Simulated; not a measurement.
## Run report: Si$_{2}$H$_{7}$O$_{3}$F, geometry relaxation (part 1 of 2)

- system: Si$_{2}$H$_{7}$O$_{3}$F
- method: RHF/def2-SVP

The input holds or restrains some coordinates. It belongs to a series of runs on one base structure; here: pulled along the bonds that form and break, towards end A. Figures and captions count atoms from 1; the log counts them from 0 in places.

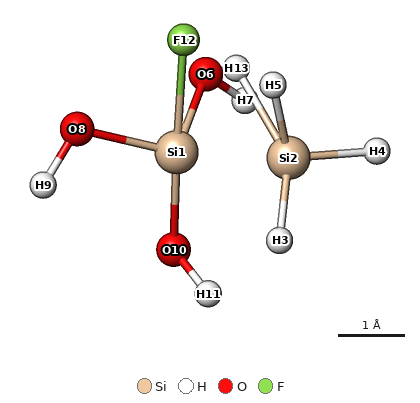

**Figure 1.** The structure as given in the input (ball-and-stick view, seen at a tilt; atoms are numbered from 1 in the order of the input). Bond lengths as drawn: F–Si 1.89 Å, H–O 1.01 Å, H–Si 1.46 to 1.63 Å and O–Si 1.68 Å.

## Input
```yaml
crystal:
  periodic: [false, false, false]
  atoms:
    - { symbol: Si, position_ang: [0.0, 0.0, 0.0] }
    - { symbol: Si, position_ang: [0.0, 0.0, 2.57] }
    - { symbol: H, position_ang: [-1.3148, -0.4067, 3.0574] }
    - { symbol: H, position_ang: [1.0096, -0.9353, 3.0574] }
    - { symbol: H, position_ang: [0.3052, 1.342, 3.0574] }
    - { symbol: O, position_ang: [1.5842, 0.0, -0.5594] }
    - { symbol: H, position_ang: [1.9006, -0.9521, -0.6761] }
    - { symbol: O, position_ang: [-0.7913, 1.3709, -0.5594] }
    - { symbol: H, position_ang: [-1.7491, 1.1401, -0.7818] }
    - { symbol: O, position_ang: [-0.7913, -1.3709, -0.5594] }
    - { symbol: H, position_ang: [-1.2459, -1.8365, 0.2129] }
    - { symbol: F, position_ang: [0.9912, 1.4948, 0.596] }
    - { symbol: H, position_ang: [0.7645, 1.153, 1.7088] }
basis:
  gaussian: { orbitals: def2-SVP }
hamiltonian:
  xc: hf
relax:
  f_tol: 0.15
  max_steps: 25
  restrain:
    - { distance: [0, 11], at: 2.79, k: 30.0 }
    - { distance: [12, 1], at: 2.66, k: 30.0 }
    - { distance: [0, 1], at: 2.22, k: 30.0 }
    - { distance: [12, 11], at: 0.92, k: 30.0 }
```

Hardware: 4 threads of Arm Neoverse V1, 24 GiB of memory available, shared host.

Command:
```bash
dft run input.yaml --threads 4 --pin off --max-ram 5120MiB --backend cpu --events-out ev --progress --plain --runs-dir out
```

## The program's output
```
The last accepted step is kept in [file] (removed where the run ends without a failure and the disk answers)
Engine: dft, aarch64-unknown-linux-gnu
Functional definition: HF
  exchange = exact_x
  correlation = 0
1288 factors; integrals over basis functions are off by at most 3.5e-4 eV
mean field evaluation 1: about -24631.6397 eV, gradient 5.9e1 eV
mean field evaluation 2: about -24631.6415 eV, gradient 5.9e1 eV
mean field evaluation 4: about -24638.8372 eV, gradient 3.7e0 eV
mean field evaluation 8: about -24638.9060 eV, gradient 5.5e-2 eV
mean field -24638.90554383 eV, -905.4630778858 hartree, gradient 5.5e-5 eV, S^2 0.000000; 0 other end points of the search recorded, 0 dependent functions left out
the calculation of the forces begins
reference -24638.90554383 eV, -905.4630778858 hartree; 34, 34 occupied and 93, 93 virtual orbitals, 1288 factors
relax step   1: F+E_penalty+E_count = -24638.90554383 eV  Δ(F+E_penalty+E_count) = +0.000e0 eV  max|allowed force component| = 7.358e0 eV/Å  E_restraint = 30.97496410 eV  max|allowed force component, restraints' pulls added| = 2.927e1 eV/Å  Δτ_max = 0.0000 Å  (28 SCF iters, accepted)
  distance Si 0 - F 11 = 1.8900 Å
  distance H 12 - Si 1 = 1.6296 Å
  distance Si 0 - Si 1 = 2.5700 Å
  distance H 12 - F 11 = 1.1860 Å
these checks for a lower state are left out or cut short: starts, cluster_reference, orbital_swaps, neighbouring_geometries, increment
1288 factors; integrals over basis functions are off by at most 4.0e-4 eV
mean field evaluation 16: about -24641.3091 eV, gradient 1.0e-5 eV
mean field -24641.30906199 eV, -905.5514055489 hartree, gradient 1.1e-5 eV, S^2 0.000000; 0 other end points of the search recorded, 0 dependent functions left out
[... from here on the field's lines of each further geometry are left out, up to the last ...]
relax step   2: F+E_penalty+E_count = -24641.30906199 eV  Δ(F+E_penalty+E_count) = -2.404e0 eV  max|allowed force component| = 5.542e0 eV/Å  E_restraint = 16.66546924 eV  max|allowed force component, restraints' pulls added| = 1.959e1 eV/Å  Δτ_max = 0.1947 Å  (29 SCF iters, accepted)
relax step   3: F+E_penalty+E_count = -24641.92247246 eV  Δ(F+E_penalty+E_count) = -6.134e-1 eV  max|allowed force component| = 4.600e0 eV/Å  E_restraint = 7.19579700 eV  max|allowed force component, restraints' pulls added| = 1.382e1 eV/Å  Δτ_max = 0.1946 Å  (31 SCF iters, accepted)
relax step   4: F+E_penalty+E_count = -24642.31412143 eV  Δ(F+E_penalty+E_count) = -3.916e-1 eV  max|allowed force component| = 4.864e0 eV/Å  E_restraint = 2.23803902 eV  max|allowed force component, restraints' pulls added| = 7.399e0 eV/Å  Δτ_max = 0.1949 Å  (32 SCF iters, accepted)
relax step   5: F+E_penalty+E_count = -24643.04401327 eV  Δ(F+E_penalty+E_count) = -7.299e-1 eV  max|allowed force component| = 2.937e0 eV/Å  E_restraint = 0.31866791 eV  max|allowed force component, restraints' pulls added| = 2.512e0 eV/Å  Δτ_max = 0.1935 Å  (32 SCF iters, accepted)
relax step   6: F+E_penalty+E_count = -24643.60089299 eV  Δ(F+E_penalty+E_count) = -5.569e-1 eV  max|allowed force component| = 2.246e0 eV/Å  E_restraint = 0.06841480 eV  max|allowed force component, restraints' pulls added| = 9.278e-1 eV/Å  Δτ_max = 0.1942 Å  (32 SCF iters, accepted)
relax step   7: F+E_penalty+E_count = -24643.79703122 eV  Δ(F+E_penalty+E_count) = -1.961e-1 eV  max|allowed force component| = 1.795e0 eV/Å  E_restraint = 0.04820275 eV  max|allowed force component, restraints' pulls added| = 3.978e-1 eV/Å  Δτ_max = 0.2000 Å  (30 SCF iters, accepted)
relax step   8: F+E_penalty+E_count = -24643.86406885 eV  Δ(F+E_penalty+E_count) = -6.704e-2 eV  max|allowed force component| = 1.509e0 eV/Å  E_restraint = 0.03219280 eV  max|allowed force component, restraints' pulls added| = 7.827e-1 eV/Å  Δτ_max = 0.2000 Å  (31 SCF iters, accepted)
relax step   9: F+E_penalty+E_count = -24643.79730540 eV  Δ(F+E_penalty+E_count) = +6.676e-2 eV  max|allowed force component| = 2.889e0 eV/Å  E_restraint = 0.06662494 eV  max|allowed force component, restraints' pulls added| = 3.918e0 eV/Å  Δτ_max = 0.1933 Å  (31 SCF iters, rejected (line search))
relax step  10: F+E_penalty+E_count = -24643.90455910 eV  Δ(F+E_penalty+E_count) = -4.049e-2 eV  max|allowed force component| = 1.450e0 eV/Å  E_restraint = 0.02951173 eV  max|allowed force component, restraints' pulls added| = 6.785e-1 eV/Å  Δτ_max = 0.0967 Å  (30 SCF iters, accepted)
relax step  11: F+E_penalty+E_count = -24643.94262512 eV  Δ(F+E_penalty+E_count) = -3.807e-2 eV  max|allowed force component| = 1.414e0 eV/Å  E_restraint = 0.02928863 eV  max|allowed force component, restraints' pulls added| = 4.730e-1 eV/Å  Δτ_max = 0.1000 Å  (32 SCF iters, accepted)
relax step  12: F+E_penalty+E_count = -24643.98958145 eV  Δ(F+E_penalty+E_count) = -4.696e-2 eV  max|allowed force component| = 1.379e0 eV/Å  E_restraint = 0.02905636 eV  max|allowed force component, restraints' pulls added| = 3.703e-1 eV/Å  Δτ_max = 0.1500 Å  (29 SCF iters, accepted)
relax step  13: F+E_penalty+E_count = -24644.03965124 eV  Δ(F+E_penalty+E_count) = -5.007e-2 eV  max|allowed force component| = 1.439e0 eV/Å  E_restraint = 0.03011400 eV  max|allowed force component, restraints' pulls added| = 2.756e-1 eV/Å  Δτ_max = 0.2000 Å  (30 SCF iters, accepted)
relax step  14: F+E_penalty+E_count = -24644.06245683 eV  Δ(F+E_penalty+E_count) = -2.281e-2 eV  max|allowed force component| = 1.358e0 eV/Å  E_restraint = 0.02890430 eV  max|allowed force component, restraints' pulls added| = 3.529e-1 eV/Å  Δτ_max = 0.2000 Å  (30 SCF iters, accepted)
relax step  15: F+E_penalty+E_count = -24644.09542647 eV  Δ(F+E_penalty+E_count) = -3.297e-2 eV  max|allowed force component| = 1.375e0 eV/Å  E_restraint = 0.03303841 eV  max|allowed force component, restraints' pulls added| = 7.457e-2 eV/Å  Δτ_max = 0.2000 Å  (31 SCF iters, accepted)
relax step  16: F+E_penalty+E_count = -24644.07533420 eV  Δ(F+E_penalty+E_count) = +2.009e-2 eV  max|allowed force component| = 1.897e0 eV/Å  E_restraint = 0.04073643 eV  max|allowed force component, restraints' pulls added| = 2.360e0 eV/Å  Δτ_max = 0.1950 Å  (30 SCF iters, rejected (line search))
relax step  17: F+E_penalty+E_count = -24644.09203249 eV  Δ(F+E_penalty+E_count) = +3.394e-3 eV  max|allowed force component| = 1.436e0 eV/Å  E_restraint = 0.03012421 eV  max|allowed force component, restraints' pulls added| = 1.013e0 eV/Å  Δτ_max = 0.0968 Å  (30 SCF iters, rejected (line search))
relax step  18: F+E_penalty+E_count = -24644.09917945 eV  Δ(F+E_penalty+E_count) = -3.753e-3 eV  max|allowed force component| = 1.389e0 eV/Å  E_restraint = 0.03174599 eV  max|allowed force component, restraints' pulls added| = 1.148e-1 eV/Å  Δτ_max = 0.0473 Å  (33 SCF iters, accepted)
relax step  19: F+E_penalty+E_count = -24644.10523318 eV  Δ(F+E_penalty+E_count) = -6.054e-3 eV  max|allowed force component| = 1.452e0 eV/Å  E_restraint = 0.03138422 eV  max|allowed force component, restraints' pulls added| = 5.987e-1 eV/Å  Δτ_max = 0.0991 Å  (31 SCF iters, accepted)
relax step  20: F+E_penalty+E_count = -24644.10330051 eV  Δ(F+E_penalty+E_count) = +1.933e-3 eV  max|allowed force component| = 1.529e0 eV/Å  E_restraint = 0.03488357 eV  max|allowed force component, restraints' pulls added| = 1.755e0 eV/Å  Δτ_max = 0.1491 Å  (31 SCF iters, rejected (line search))
relax step  21: F+E_penalty+E_count = -24644.11351546 eV  Δ(F+E_penalty+E_count) = -8.282e-3 eV  max|allowed force component| = 1.429e0 eV/Å  E_restraint = 0.03135184 eV  max|allowed force component, restraints' pulls added| = 3.348e-1 eV/Å  Δτ_max = 0.0745 Å  (31 SCF iters, accepted)
relax step  22: F+E_penalty+E_count = -24644.12565969 eV  Δ(F+E_penalty+E_count) = -1.214e-2 eV  max|allowed force component| = 1.490e0 eV/Å  E_restraint = 0.03152436 eV  max|allowed force component, restraints' pulls added| = 3.103e-1 eV/Å  Δτ_max = 0.0750 Å  (31 SCF iters, accepted)
relax step  23: F+E_penalty+E_count = -24644.13615117 eV  Δ(F+E_penalty+E_count) = -1.049e-2 eV  max|allowed force component| = 1.465e0 eV/Å  E_restraint = 0.03330177 eV  max|allowed force component, restraints' pulls added| = 1.091e0 eV/Å  Δτ_max = 0.1097 Å  (31 SCF iters, accepted)
relax step  24: F+E_penalty+E_count = -24644.16772400 eV  Δ(F+E_penalty+E_count) = -3.157e-2 eV  max|allowed force component| = 1.554e0 eV/Å  E_restraint = 0.03316154 eV  max|allowed force component, restraints' pulls added| = 5.724e-1 eV/Å  Δτ_max = 0.1687 Å  (30 SCF iters, accepted)
the calculation of the forces begins
reference -24644.18461288 eV, -905.6570800950 hartree; 34, 34 occupied and 93, 93 virtual orbitals, 1288 factors
relax step  25: F+E_penalty+E_count = -24644.18461288 eV  Δ(F+E_penalty+E_count) = -1.689e-2 eV  max|allowed force component| = 1.550e0 eV/Å  E_restraint = 0.03354123 eV  max|allowed force component, restraints' pulls added| = 1.216e-1 eV/Å  Δτ_max = 0.0911 Å  (32 SCF iters, accepted)
```

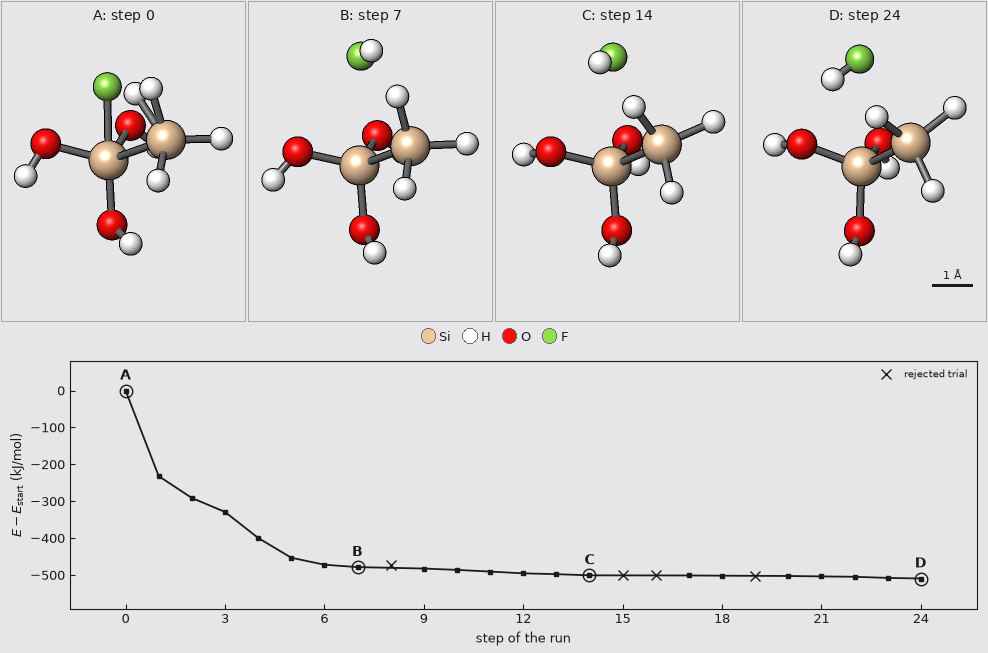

**Figure 2.** Frames of the restrained relaxation (ball-and-stick view, seen at a tilt) above the curves, on which the letters mark them (the first geometry is step 0 here and step 1 in the log).

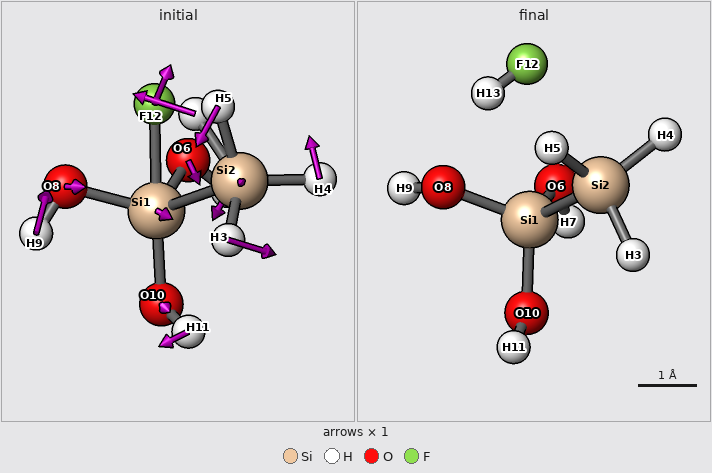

**Figure 3.** Before (left) and after (right) the restrained relaxation, at one scale (ball-and-stick view, seen at a tilt). The pink arrows give the displacements, at true length. After 24 geometry steps the energy has fallen by 509.4 kJ/mol. The largest force component goes from 7.4 to 1.6 eV/Å. The line search rejected the trial steps at points 8, 15, 16, 19 (counted from 0) and went back. H13 moves most after the best rigid fit: 1.17 Å. Largest moves by element: H 1.17 Å, F 0.91 Å, O 0.50 Å, Si 0.38 Å. Among the contacts that change: Si2–H13 1.630 → 2.677 Å, Si1–F12 1.890 → 2.802 Å, Si1–Si2 2.570 → 2.262 Å, F12–H13 1.186 → 0.914 Å. New bonds form: F12–H13 (1.19 → 0.91 Å). Bonds break: Si1–F12 (1.89 → 2.80 Å), Si2–H13 (1.63 → 2.68 Å). Among the angles that change: Si1–O10–H11 109.5° → 121.2°, Si1–O8–H9 109.5° → 119.2°, Si1–O6–H7 109.5° → 117.4°. (Atoms are counted from 1 in the order of the input.)

```
  distance Si 0 - F 11 = 2.8018 Å
  distance H 12 - Si 1 = 2.6768 Å
  distance Si 0 - Si 1 = 2.2621 Å
  distance H 12 - F 11 = 0.9136 Å
1288 factors; integrals over basis functions are off by at most 7.3e-4 eV
mean field -24644.18461288 eV, -905.6570800950 hartree, gradient 1.6e-5 eV, S^2 0.000000; 1 other end points of the search recorded, 0 dependent functions left out
the calculation of the forces begins
reference -24644.18461288 eV, -905.6570800950 hartree; 34, 34 occupied and 93, 93 virtual orbitals, 1288 factors
Total energy: -24644.18461288 eV, -905.6570800950 hartree
Atom 0 at    -0.041408    -0.264021     0.263390 Å, force    -0.248270    -0.457179    -1.327990 eV/Å
Atom 1 at     0.082190    -0.141852     2.518804 Å, force    -0.015141    -0.338525     1.550404 eV/Å
Atom 2 at    -0.762464    -1.216953     3.116850 Å, force     0.027633    -0.003994    -0.018038 eV/Å
Atom 3 at     1.464030    -0.311889     3.013548 Å, force    -0.010658    -0.026658     0.025796 eV/Å
Atom 4 at    -0.483207     1.145606     2.988909 Å, force    -0.028298    -0.040910     0.013635 eV/Å
Atom 5 at     1.365383    -0.514612    -0.538024 Å, force    -0.029438    -0.007519    -0.010438 eV/Å
Atom 6 at     1.420220    -1.277072    -1.093540 Å, force     0.009104     0.003371    -0.003856 eV/Å
Atom 7 at    -0.682858     1.215245    -0.152418 Å, force    -0.019189     0.052331    -0.082877 eV/Å
Atom 8 at    -0.715451     1.463972    -1.066411 Å, force     0.007015     0.006059     0.055425 eV/Å
Atom 9 at    -1.008955    -1.482350    -0.294617 Å, force    -0.005895     0.057401    -0.001353 eV/Å
Atom 10 at    -1.890951    -1.590302     0.022784 Å, force    -0.006025    -0.014565     0.008198 eV/Å
Atom 11 at     1.395047     1.914167     1.284237 Å, force    -0.018941     0.427256     0.116127 eV/Å
Atom 12 at     0.521327     2.059362     1.060289 Å, force     0.338101     0.342930    -0.325034 eV/Å
Dipole moment:    -0.542680    -0.151122    -0.393000 e Å
```

## Trajectory as extended XYZ (Å, eV, eV/Å), 17 of the 25 frames kept, from step=1 to step=25
```
13
Properties=species:S:1:pos:R:3:forces:R:3 step=1 energy=-24638.90554
Si    0.0000    0.0000    0.0000    1.5838   2.1872  -0.6550
Si    0.0000    0.0000    2.5700   -1.9849  -3.9625  -0.0754
H    -1.3148   -0.4067    3.0574   -0.3852   0.1679   0.4085
H     1.0096   -0.9353    3.0574    0.3413  -0.1193   0.3775
H     0.3052    1.3420    3.0574    0.4865   0.7119  -0.0656
O     1.5842    0.0000   -0.5594    0.5293  -7.2300  -1.6118
H     1.9006   -0.9521   -0.6761   -0.7213   2.8807  -0.3057
O    -0.7913    1.3709   -0.5594   -4.9474  -2.7204  -0.8862
H    -1.7491    1.1401   -0.7818    2.8784   0.9519   0.2246
O    -0.7913   -1.3709   -0.5594   -1.0126  -0.6410   3.3286
H    -1.2459   -1.8365    0.2129    1.2530   1.1548  -2.6548
F     0.9912    1.4948    0.5960    0.3344   2.8487   7.3582
H     0.7645    1.1530    1.7088    1.6447   3.7702  -5.4431
13
Properties=species:S:1:pos:R:3:forces:R:3 step=3 energy=-24641.92247
Si   -0.0825   -0.1299    0.0616    3.0826   4.5999  -1.2609
Si   -0.1199   -0.1989    2.5356    2.5546   2.6167  -1.1990
H    -1.3586   -0.4217    3.0801   -2.3146  -0.7925   1.1545
H     1.0142   -0.9484    3.0646    0.0447  -0.6759   0.1997
H     0.2951    1.3039    3.0415   -0.6671  -1.8041  -0.6774
O     1.5417   -0.0631   -0.5514   -2.1515  -2.1581   0.6055
H     1.8960   -0.9374   -0.6824   -0.0783   0.3664  -0.2215
O    -0.8177    1.3103   -0.5474   -0.6557  -2.6020   0.7471
H    -1.7300    1.1467   -0.7832    0.5704   0.2421  -0.0682
O    -0.8191   -1.4088   -0.5424   -1.1625  -1.7023   0.3460
H    -1.2443   -1.8400    0.1899   -0.2404  -0.5310  -0.7138
F     1.1441    1.7451    0.7364    1.2521   2.4276  -1.9235
H     0.9439    1.4416    1.5210   -0.2342   0.0131   3.0115
```

Timing: the run behind this (13 atoms in its input) took 29 s (wall time) on 4 threads of Arm Neoverse V1. The machine was shared with other jobs. The program was a development build.
